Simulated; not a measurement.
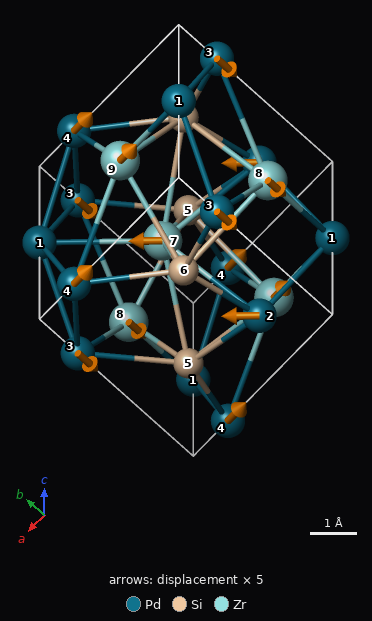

This is a relaxation of solid Zr3Si2Pd4 (a generated structure, set up in P-62m). The starting structure is drawn; orange arrows show the displacements (the part carried along by the change of the cell is left out), magnified 5 times.

The picture is a ball-and-stick view of the cell of the calculation, reduced to other axes, seen from a free direction. Lengths and directions refer to the drawn axes.

The start is a swapped structure.

Method: DFT, PAW plane waves, PBEsol. Set-up: plane-wave cutoff 420 eV; k-point mesh 6 × 6 × 8; occupations fermi dirac; smearing width 0.1 eV; no spin polarisation; cell and atoms relaxed; force threshold 0.03 eV/Å; at most 60 steps.

Describe the change and its energy.

The energy falls by 39.6 meV per atom in 4 accepted moves (5 points after the start). With the target pressure of 5 GPa, the enthalpy E + pV changes by −53.8 meV per atom. The largest force component goes from 1.1 to 0.004 eV/Å. The pressure goes from 0.03 to 5.00 GPa. At 1 point the geometry stayed and the basis and grid were re-selected for the new cell (energy shift of 0.1 meV per atom at most each time). The largest moves relative to the cell, 0.17 Å, are those of Pd2, Pd3 and Pd4. Pd4 goes along −a. Largest moves by element: Pd 0.17 Å, Zr 0.15 Å. Si stays in place. The volume changes by −2.7 %, with a = b 6.509 → 6.692 Å (+2.8 %), c 4.065 → 3.740 Å (−8.0 %). Among the contacts that change: Pd2–Pd3 2.807 → 3.182 Å, Zr7–Zr8 3.377 → 3.552 Å, Pd2–Zr8 3.131 → 3.009 Å, Pd2–Zr7 2.962 → 2.885 Å. Bond angles that change, for instance: Pd1–Pd4–Pd1 102.9° → 91.0°, Pd1–Pd4–Zr9 85.2° → 94.1°, Si5–Pd4–Si6 98.0° → 104.0°. The space group stays P-62m (No. 189).

The run behind this (9 atoms in its input) took 4 min of wall time on 2 threads of Arm Neoverse N1, with a peak memory of 0.63 GiB. Command: `dft run input.yaml --threads 2 --pin off --max-ram 2560MiB --backend cpu --events-out ev --progress --plain --runs-dir out`. The host was shared with other jobs. The program was a development build.
